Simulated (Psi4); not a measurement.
**Single-point calculation of CH₄AlO₂ (part 1 of 2)**

System: CH₄AlO₂, multiplicity 2, SMILES C[O][Al][OH].
Method: r2SCAN/def2-SVP, UKS, dispersion D4 (Psi4 1.11).

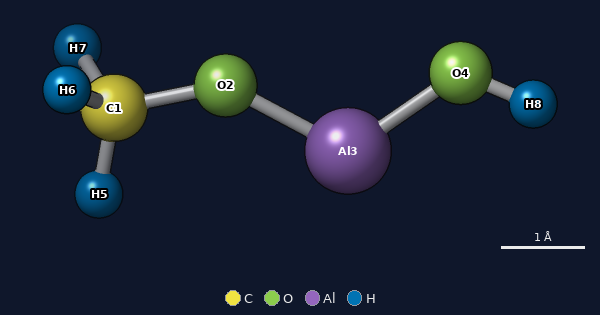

*The input geometry (ball-and-stick view, seen on its broad side; atoms are numbered from 1 in the order of the input). Sticks mark near contacts.*

**Input (input.inp)**
```
memory 1600 mb

molecule m {
  0 2
  C      0.176078     1.275039    -0.741527
  O     -0.152422     0.191639     0.072673
  Al    -0.179222    -1.490461     0.021373
  O     -0.718522    -2.282761     1.426273
  H      0.544578     0.967439    -1.727527
  H     -0.702022     1.911539    -0.892427
  H      1.070000     1.971500    -0.192500
  H     -0.762922    -3.236861     1.476573
  units angstrom
  symmetry c1
}

set {
  basis def2-SVP
  reference uks
}

set reference uhf
set stability_analysis follow
set max_attempts 5
energy("scf")
set reference uks
set stability_analysis none
set guess read
set guess_mix false

e_tot, wfn = energy("r2scan-d4", return_wfn=True)
print_variables()
```

Run as:
```bash
psi4 -i input.inp -o input.out -n 1
```

**Output**
```
Psi4 1.11 release

   => Loading Basis Set <=

    Name: DEF2-SVP
    Role: ORBITAL
    Keyword: BASIS

         ---------------------------------------------------------
                                   SCF
                              UHF Reference
                        1 Threads,   1525 MiB Core
         ---------------------------------------------------------

  ==> Geometry <==

    Molecular point group: c1
    Full point group: C1

    Geometry (in Angstrom), charge = 0, multiplicity = 2:

       Center              X                  Y                   Z               Mass
    ------------   -----------------  -----------------  -----------------  -----------------
         C            0.396105097548     2.031485920264    -0.932287299619    12.000000000000
         O            0.067605097548     0.948085920264    -0.118087299619    15.994914619570
         AL           0.040805097548    -0.734014079736    -0.169387299619    26.981538530000
         O           -0.498494902452    -1.526314079736     1.235512700381    15.994914619570
         H            0.764605097548     1.723885920264    -1.918287299619     1.007825032230
         H           -0.481994902452     2.667985920264    -1.083187299619     1.007825032230
         H            1.290027097548     2.727946920264    -0.383260299619     1.007825032230
         H           -0.542894902452    -2.480414079736     1.285812700381     1.007825032230

  Running in c1 symmetry.

  Rotational constants: A =      1.10517  B =      0.09499  C =      0.08916 [cm^-1]
  Rotational constants: A =  33132.03803  B =   2847.75417  C =   2673.07786 [MHz]
  Nuclear repulsion =  148.557180192929479

  Charge       = 0
  Multiplicity = 2
  Electrons    = 39
  Nalpha       = 20
  Nbeta        = 19

  ==> Algorithm <==

  SCF Algorithm Type is DF.
  DIIS enabled.
  MOM disabled.
  Fractional occupation disabled.
  Guess Type is SAD.
  Energy threshold   = 1.00e-06
  Density threshold  = 1.00e-06
  Integral threshold = 1.00e-12

  ==> Primary Basis <==

  Basis Set: DEF2-SVP
    Blend: DEF2-SVP
    Number of shells: 38
    Number of basis functions: 80
    Number of Cartesian functions: 84
    Spherical Harmonics?: true
    Max angular momentum: 2

   => Loading Basis Set <=

    Name: (DEF2-SVP AUX)
    Role: JKFIT
    Keyword: DF_BASIS_SCF

  ==> Integral Setup <==

  DFHelper Memory: AOs need 0.022 GiB; user supplied 1.118 GiB.
  SCF_SUBTYPE=INCORE selected. In-core MEM_DF algorithm will be used.
  Using in-core AOs.

  ==> MemDFJK: Density-Fitted J/K Matrices <==

    J tasked:                   Yes
    K tasked:                   Yes
    wK tasked:                   No
    Memory [MiB]:              1144
    Algorithm:                 Core
    Schwarz Cutoff:           1E-12
    Mask sparsity (%):       6.0312
    Fitting Condition:        1E-10

   => Auxiliary Basis Set <=

  Basis Set: (DEF2-SVP AUX)
    Blend: DEF2-UNIVERSAL-JKFIT
    Number of shells: 137
    Number of basis functions: 429
    Number of Cartesian functions: 510
    Spherical Harmonics?: true
    Max angular momentum: 4

  Minimum eigenvalue in the overlap matrix is 1.2492277908E-02.
  Reciprocal condition number of the overlap matrix is 2.4989706682E-03.
    Using symmetric orthogonalization.

  ==> Pre-Iterations <==

  SCF Guess: Superposition of Atomic Densities via on-the-fly atomic UHF (no occupation information).

   -------------------------
    Irrep   Nso     Nmo
   -------------------------
     A         80      80
   -------------------------
    Total      80      80
   -------------------------

  ==> Iterations <==

                           Total Energy        Delta E     RMS |[F,P]|

   @DF-UHF iter SAD:  -430.33231241517046   -4.30332e+02   0.00000e+00
   @DF-UHF iter   1:  -431.47387200562139   -1.14156e+00   8.05137e-03 ADIIS/DIIS
   @DF-UHF iter   2:  -431.58856631049224   -1.14694e-01   5.55758e-03 ADIIS/DIIS
   @DF-UHF iter   3:  -431.66199254826483   -7.34262e-02   5.39401e-04 ADIIS/DIIS
   @DF-UHF iter   4:  -431.66372761995734   -1.73507e-03   1.17682e-04 ADIIS/DIIS
   @DF-UHF iter   5:  -431.66384557267713   -1.17953e-04   4.63910e-05 DIIS
   @DF-UHF iter   6:  -431.66386095786783   -1.53852e-05   1.81732e-05 DIIS
   @DF-UHF iter   7:  -431.66386404272703   -3.08486e-06   6.54342e-06 DIIS
   @DF-UHF iter   8:  -431.66386438220457   -3.39478e-07   3.15279e-06 DIIS
   @DF-UHF iter   9:  -431.66386448505284   -1.02848e-07   1.47295e-06 DIIS
   @DF-UHF iter  10:  -431.66386451422346   -2.91706e-08   4.01728e-07 DIIS
  Energy and wave function converged.

    Wavefunction stable under totally symmetric rotations.
    Lowest totally symmetric eigenvalue: 0.143947
    Lowest UHF->UHF stability eigenvalues:
       A 0.143947

    Stability analysis over.

  ==> Post-Iterations <==

   @Spin Contamination Metric:   2.729879704E-03
   @S^2 Expected:                7.500000000E-01
   @S^2 Observed:                7.527298797E-01
   @S   Expected:                5.000000000E-01
   @S   Observed:                5.000000000E-01

    Orbital Energies [Eh]
    ---------------------

    Alpha Occupied:

       1A    -58.469062     2A    -20.525908     3A    -20.524765
       4A    -11.295450     5A     -4.903469     6A     -3.222375
       7A     -3.219032     8A     -3.217474     9A     -1.307231
      10A     -1.279812    11A     -0.889638    12A     -0.679883
      13A     -0.644717    14A     -0.610963    15A     -0.585224
      16A     -0.536261    17A     -0.491817    18A     -0.459377
      19A     -0.427770    20A     -0.314845

    Alpha Virtual:

      21A      0.079990    22A      0.142498    23A      0.170062
      24A      0.208547    25A      0.246849    26A      0.261398
      27A      0.269955    28A      0.290871    29A      0.376910
      30A      0.462844    31A      0.513862    32A      0.597011
      33A      0.608950    34A      0.632387    35A      0.663431
      36A      0.672924    37A      0.695749    38A      0.796551
      39A      0.850217    40A      0.867955    41A      0.891903
      42A      0.921112    43A      0.949330    44A      0.999398
      45A      1.104398    46A      1.274618    47A      1.313763
      48A      1.315673    49A      1.323454    50A      1.428448
      51A      1.479508    52A      1.571057    53A      1.620373
      54A      1.754782    55A      1.758675    56A      1.775582
      57A      1.842200    58A      1.917489    59A      2.021702
      60A      2.032809    61A      2.050413    62A      2.146801
      63A      2.277180    64A      2.480485    65A      2.554829
      66A      2.594808    67A      2.630309    68A      2.859637
      69A      3.012703    70A      3.081951    71A      3.107952
      72A      3.178475    73A      3.222899    74A      3.258982
      75A      3.360524    76A      3.397122    77A      3.478250
      78A      3.618383    79A      3.780401    80A      4.125102

    Beta Occupied:

       1A    -58.464117     2A    -20.522048     3A    -20.521577
       4A    -11.295523     5A     -4.893913     6A     -3.215080
       7A     -3.214365     8A     -3.209529     9A     -1.299405
      10A     -1.268788    11A     -0.886809    12A     -0.672436
      13A     -0.634262    14A     -0.610173    15A     -0.583758
      16A     -0.508124    17A     -0.491113    18A     -0.447341
      19A     -0.427140

    Beta Virtual:

      20A      0.032224    21A      0.124313    22A      0.167735
      23A      0.187625    24A      0.222594    25A      0.252733
      26A      0.264427    27A      0.293658    28A      0.327037
      29A      0.381992    30A      0.488125    31A      0.530603
      32A      0.629712    33A      0.649612    34A      0.657584
      35A      0.670304    36A      0.688112    37A      0.706441
      38A      0.799316    39A      0.852531    40A      0.870669
      41A      0.892574    42A      0.928978    43A      0.951585
      44A      1.013443    45A      1.110872    46A      1.275617
      47A      1.315240    48A      1.322151    49A      1.333172
      50A      1.434699    51A      1.488095    52A      1.573851
      53A      1.621225    54A      1.754694    55A      1.762059
      56A      1.777274    57A      1.844481    58A      1.917859
      59A      2.022120    60A      2.034760    61A      2.050876
      62A      2.147375    63A      2.278190    64A      2.480809
      65A      2.555352    66A      2.596475    67A      2.630973
      68A      2.860161    69A      3.016195    70A      3.088099
      71A      3.112456    72A      3.180345    73A      3.224390
      74A      3.266268    75A      3.361389    76A      3.398106
      77A      3.485294    78A      3.624727    79A      3.783451
      80A      4.127537

    Final Occupation by Irrep:
              A
    DOCC [    19 ]
    SOCC [     1 ]
    NA   [    20 ]
    NB   [    19 ]

  @DF-UHF Final Energy:  -431.66386451422346

   => Energetics <=

    Nuclear Repulsion Energy =            148.5571801929294793
    One-Electron Energy =                -893.6715135647671104
    Two-Electron Energy =                 313.4504688576141120
    Total Energy =                       -431.6638645142234623

  UHF NO Occupations:
  HONO-2 :   18  A 1.9996046
  HONO-1 :   19  A 1.9993400
  HONO-0 :   20  A 1.0000000
  LUNO+0 :   21  A 0.0006600
  LUNO+1 :   22  A 0.0003954
  LUNO+2 :   23  A 0.0002621
  LUNO+3 :   24  A 0.0000146

Computation Completed

Properties will be evaluated at   0.000000,   0.000000,   0.000000 [a0]

Properties computed using the SCF density matrix

 Multipole Moments:

 ------------------------------------------------------------------------------------
     Multipole            Electronic (a.u.)      Nuclear  (a.u.)        Total (a.u.)
 ------------------------------------------------------------------------------------

 L = 1.  Multiply by 2.5417464519 to convert [e a0] to [Debye]
 Dipole X            :         -0.6918275            0.9254382            0.2336107
 Dipole Y            :         -5.5332395            5.0272609           -0.5059787
 Dipole Z            :          0.9608662           -1.8052132           -0.8443470
 Magnitude           :                                                    1.0116868

 ------------------------------------------------------------------------------------

	total time  =          1 seconds =       0.02 minutes

   => Loading Basis Set <=

    Name: DEF2-SVP
    Role: ORBITAL
    Keyword: BASIS

   => R2SCAN-D4(BJ,EEQ)ATM: Empirical Dispersion <=

        a1 =       0.515592
        a2 =       5.773429
       alp =      16.000000
        s6 =       1.000000
        s8 =       0.601875
        s9 =       1.000000
        ga =       3.000000
        gc =       2.000000
        wf =       6.000000

         ---------------------------------------------------------
                                   SCF
                              UKS Reference
                        1 Threads,   1525 MiB Core
         ---------------------------------------------------------

  ==> Geometry <==

    Molecular point group: c1
    Full point group: C1

    Geometry (in Angstrom), charge = 0, multiplicity = 2:

       Center              X                  Y                   Z               Mass
    ------------   -----------------  -----------------  -----------------  -----------------
         C            0.396105097548     2.031485920264    -0.932287299619    12.000000000000
         O            0.067605097548     0.948085920264    -0.118087299619    15.994914619570
         AL           0.040805097548    -0.734014079736    -0.169387299619    26.981538530000
         O           -0.498494902452    -1.526314079736     1.235512700381    15.994914619570
         H            0.764605097548     1.723885920264    -1.918287299619     1.007825032230
         H           -0.481994902452     2.667985920264    -1.083187299619     1.007825032230
         H            1.290027097548     2.727946920264    -0.383260299619     1.007825032230
         H           -0.542894902452    -2.480414079736     1.285812700381     1.007825032230

  Running in c1 symmetry.
```

Run time: the Psi4 run behind this (8 atoms in its input) took 11 s on one thread of AMD EPYC 9R45 (Zen 5). The host was shared, so the time is rough.
